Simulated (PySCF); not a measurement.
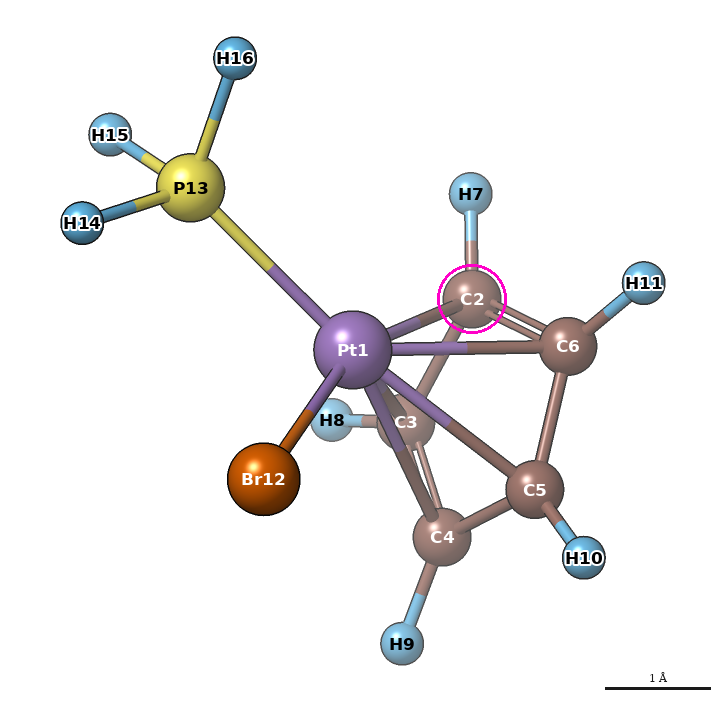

Orthographic view. Depth is shown by fading: the farther an atom, the more it takes the colour of the background. Charge 0, singlet. The computed structure is the end point of a PBE0-D3(BJ)/def2-SVP optimisation. No frequency run is at hand to confirm it as a minimum.

> Which atoms are bonded to the circled atom?

The circled atom is C2; it is bonded to Pt1, C3, C6, H7.

> Which atom is nearest the viewer?

Br12, 2.6 Å in front of the mean position.

> Which atom is farthest from the viewer?

H8, 2.6 Å behind the mean position.

> Of P13 and H15, which is nearer the viewer?

P13; the bond to H15 points away from the viewer, so it looks shorter than its 1.42 Å.

Run time: the PBE0-D3(BJ)/def2-SVP geometry optimisation behind this (16 atoms in its input) needed 6.2 min (wall time) on one thread of Arm Neoverse V2, with a peak memory of 0.92 GiB. The host was shared with other jobs.
